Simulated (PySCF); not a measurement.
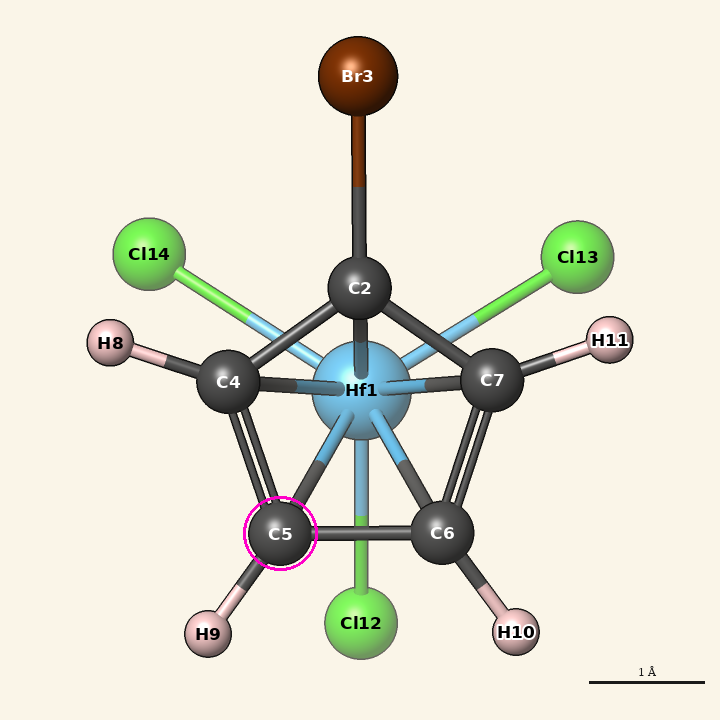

Orthographic view. Depth is shown by fading: the farther an atom, the more it takes the colour of the background. Charge 0, singlet. Computed geometry: PBE0-D3(BJ)/def2-SVP optimisation. No frequency run is at hand to confirm it as a minimum.

Which atoms are bonded to the circled atom?

Answer. The circled atom is C5; it is bonded to Hf1, C4, C6, H9.

Which two atoms are farthest apart in space?

Answer. Br3 and Cl12, 6.08 Å.

Of Hf1 and C2, which is nearer the viewer?

Answer. C2; the bond to Hf1 points away from the viewer, so it looks shorter than its 2.51 Å.

The PBE0-D3(BJ)/def2-SVP geometry optimisation behind this (14 atoms in its input) took 11 min (wall time) on one thread of AMD EPYC, with a peak memory of 1.3 GiB. The host was shared, so the time is rough.
